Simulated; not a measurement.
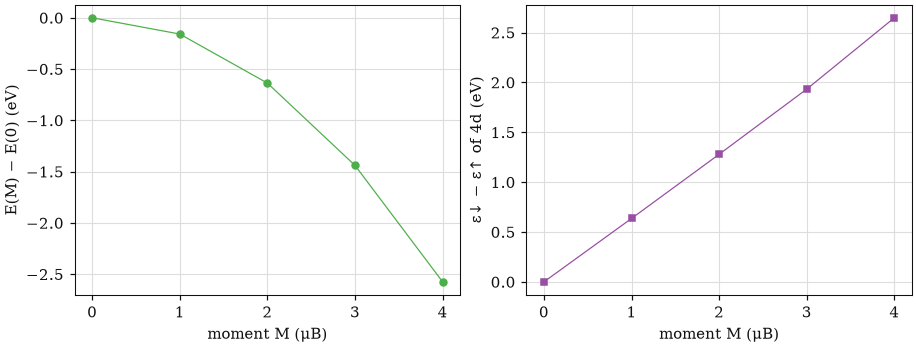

For Nb⁺ in [Kr] 4d4, the spin moment of the 4d shell is fixed at a series of values. Level of theory: non-relativistic Kohn-Sham, PBEsol, spin-polarised, spherical densities, point nucleus. Computed with the in-house radial solver. The plot shows the energy and the exchange splitting.

### What is the spin-polarisation energy, and which exchange integral follows?

The energy falls with the moment, to −2.57 eV at M = 4 μB, the largest moment run, in line with Hund's first rule (at fractional spins the functional's fractional-spin error adds to the fall). A fit E = −I M²/4 gives an exchange integral I of about 0.64 eV, and the exchange splitting grows nearly in proportion to M, to 2.65 eV (0.66 eV per μB).

Time and hardware: 5 timed runs behind this took 0.23 s of wall time each, on one thread (processor not recorded).
